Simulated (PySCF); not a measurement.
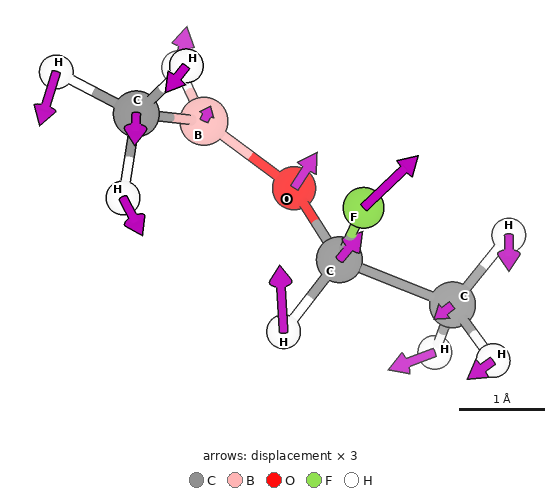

A relaxation of C3H8BFO. The starting structure is drawn; purple arrows show the displacements, magnified 3 times. The two geometries are superimposed by the best rigid fit.

The picture is a ball-and-stick view, seen from a free direction.

The start comes from GFN2-xTB. Its atoms were then displaced at random by about 0.01 Å.

The calculation used PySCF 2.14.0, density-fitted response routines, PBE0-D3(BJ)/def2-SVP geometry optimisation, gas phase. 

> Describe the change and its energy.

The largest moves after the best rigid fit, 0.31 Å, are those of F and H atoms. Largest moves by element: H 0.31 Å, F 0.31 Å, O 0.17 Å, C 0.16 Å, B 0.07 Å. Near-neighbour distances that change, for instance: C–C 1.554 → 1.502 Å, B–C 1.616 → 1.568 Å, C–O 1.346 → 1.389 Å, B–H 1.174 → 1.212 Å. Bond angles that change, for instance: B–C–H 110.3° → 113.7°, O–C–F 112.0° → 108.8°, O–C–H 113.5° → 110.2°. After 8 geometry steps the energy has fallen by 17.2 kJ/mol.

The PBE0-D3(BJ)/def2-SVP geometry optimisation behind this (14 atoms in its input) took 38 s (wall time) on one thread of Arm Neoverse V2, with a peak memory of 0.51 GiB. The host was shared with other jobs.
